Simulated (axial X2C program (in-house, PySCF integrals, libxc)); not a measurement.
# Relativistic diatomic calculation, with input and output: TcH⁻

- system: TcH⁻, single determinant with Ω = 5/2.
- method: HF, two-component X2C with atomic mean-field Coulomb and Gaunt terms, Tc dyall-acv3z, H dyall-av3z (cores contracted) (axial X2C program (in-house, PySCF integrals, libxc))

## What the run reported

- outcome: not converged in a step after the SCF shown
- hardware: 1 thread of Intel Xeon @ 2.60GHz (Ice Lake), 24 GiB of memory available, shared host
- wall time: 7.4 s
- peak memory: 0.56 GiB

## What went wrong

The SCF whose log is shown converged, but a later step did not. The run therefore gave no full result. Hartree–Fock lacks correlation, so it usually binds too weakly.

## The input
```
{"zs": [43, 1], "q": -1, "bas": ["dyall-acv3z", "dyall-av3z"], "levels": ["PBE0", "HF", "PBEsol"], "cc": true, "r0": 1.6, "thr": -2.0, "nmax": 90, "npts": 10, "nst": 2, "ntry": 6}
```

The line is the task of a batch: nuclear charges, charge, bases, the levels to run, a first guess of the distance and further settings. This report covers HF with spin-orbit coupling. The log is that of the reference distance 1.77 Å.

Launched within a batch (the task file carries these settings):
```bash
python <driver script> task.json out
```

## Log
```
two-component X2C + atomic mean field  HF
basis functions 185  fitting functions 851  grid points 5073
iter        total energy     max residual
   1      -4281.906933408     4.30e-01
   2      -4281.929015634     9.70e-03
   3      -4281.932534131     4.99e-02
   4      -4281.934791208     3.56e-02
   5      -4281.936668861     3.95e-03
   6      -4281.938343944     2.64e-02
   7      -4281.939473858     2.72e-02
   8      -4281.940343632     6.68e-03
   9      -4281.940824180     7.61e-03
  10      -4281.941122983     9.95e-03
  11      -4281.941250766     4.57e-03
  12      -4281.941308216     1.69e-03
  13      -4281.941330875     2.90e-03
  14      -4281.941341188     1.34e-03
  15      -4281.941349551     7.86e-04
  16      -4281.941367744     3.78e-03
  17      -4281.941453539     1.39e-02
  18      -4281.941530980     2.28e-02
  19      -4281.941596465     3.71e-02
  20      -4281.941900157     3.10e-02
  21      -4281.943043818     1.68e-02
  22      -4281.943614006     7.28e-03
  23      -4281.943644360     1.46e-02
  24      -4281.943847962     1.24e-03
  25      -4281.943883547     9.23e-04
  26      -4281.943904169     2.94e-04
  27      -4281.943913111     2.79e-04
  28      -4281.943915970     2.18e-04
  29      -4281.943918062     1.34e-04
  30      -4281.943918666     5.09e-05
  31      -4281.943918959     4.21e-05
  32      -4281.943919122     5.74e-05
  33      -4281.943919247     4.54e-05
  34      -4281.943919311     1.86e-05
  35      -4281.943919336     9.07e-06
  36      -4281.943919343     9.36e-06
  37      -4281.943919346     8.35e-06
  38      -4281.943919348     2.99e-06
converged
one-electron -5933.81886475  Coulomb 1768.99262093  exact exchange -127.90953726  xc functional 0.00000000  nuclear repulsion 12.85571755  atomic mean-field constant -2.06385582
```

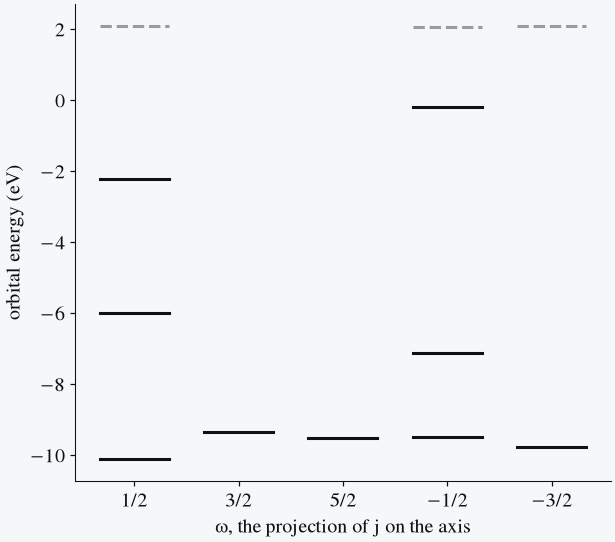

Orbital energies near the frontier at 1.77 Å, filled (solid) and empty (dashed). The highest filled spinor (−1/2; 51 % Tc p, 32 % Tc s) lies at −0.21 eV, the lowest empty one (−1/2; 96 % Tc p, 4 % Tc s) at 2.06 eV.
